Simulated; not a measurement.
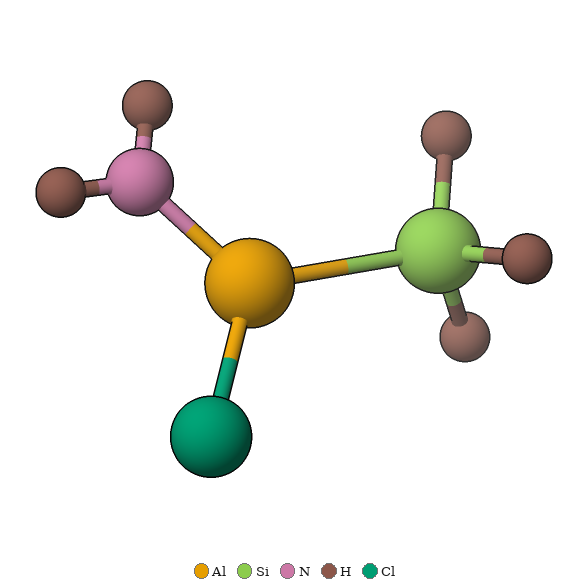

Ball-and-stick drawing of a structure. Every bond is drawn as one stick, whatever its order.

Question: Count the atoms of each element.

Answer: AlClH5NSi, 9 atoms: 1 aluminium, 1 chlorine, 5 hydrogen, 1 nitrogen and 1 silicon.

Question: Count the bonded pairs by element.

Answer: 3 Si–H, 2 N–H, 1 Al–Si, 1 Al–Cl, 1 Al–N. Sticks follow a distance rule.

More results for the same structure follow; atom numbers are the same in all pictures, views and colours differ. The computed structure is the end point of a PBE0-D4/def2-TZVP optimisation.

### Dipole moment

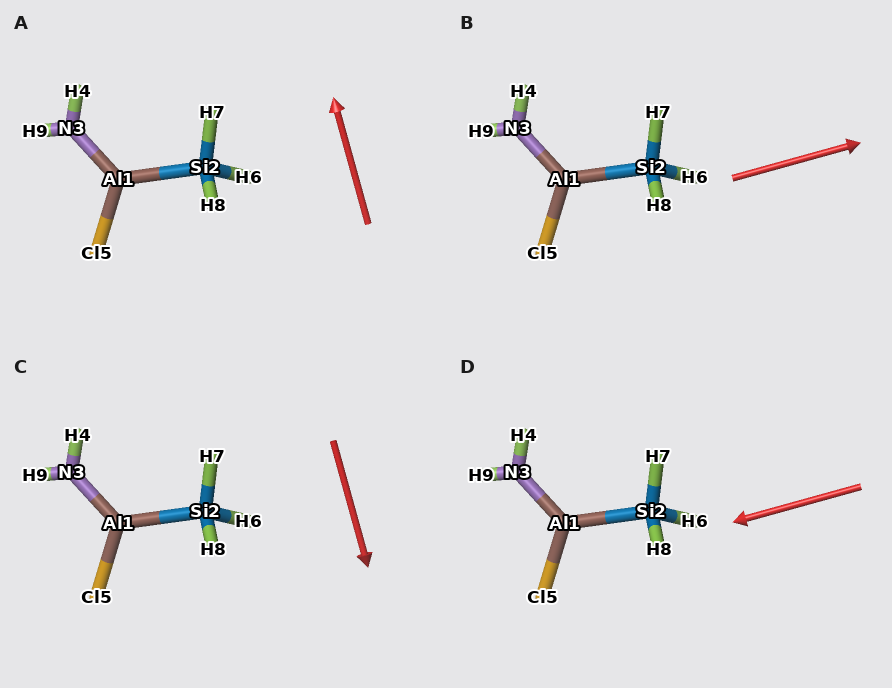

The same molecule four times, each with an arrow. Properties computed with RKS PBE0-D4/def2-TZVP.

Question: Which arrow points along the dipole moment, from the negative to the positive end?

Answer: A. The dipole moment is 2.19 D; it points from the side of Cl5 to the side of H4 (the outermost atoms at the two ends).

### Vibrations

Harmonic vibrations computed with RKS PBE0-D4/def2-TZVP at a stationary point of the same level.

Question: How many vibrational modes are there, and where do they lie?

Answer: 21 modes: 52, 97, 162, 168, 351, 383, 421, 458, 464, 522, 678, 836, 867, 937, 937, 1562, 2203, 2213, 2216, 3604, 3698 cm⁻¹.

### Charges

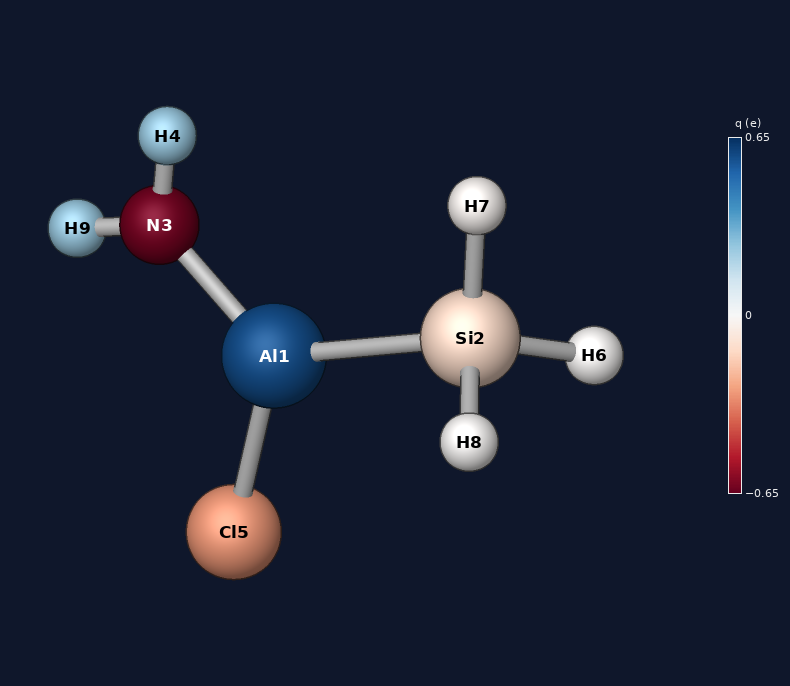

Atoms are coloured by their Mulliken charges. Properties computed with RKS PBE0-D4/def2-TZVP.

Give the Mulliken charges atom by atom.

| atom | value (e) |
| --- | --- |
| Al1 | 0.57 |
| Si2 | −0.12 |
| N3 | −0.63 |
| H4 | 0.24 |
| Cl5 | −0.28 |
| H6 | −0.01 |
| H7 | −0.02 |
| H8 | −0.01 |
| H9 | 0.24 |

Mulliken values depend strongly on the basis set and can even reverse the polarity of a bond.

Wall time of the runs with 9 atoms in the input: PBE0-D4/def2-TZVP, 44 s; PBE0-D4/def2-TZVP vibrational analysis, 92 s. They ran on 4 threads of Arm Neoverse V1. Launch command: `dft run in.yaml --threads 4 --pin off --events-out ev --progress --plain --max-ram 9574MiB`. Each time covers all that its run computed. The hosts were shared, so the times are rough. The program was a development build.
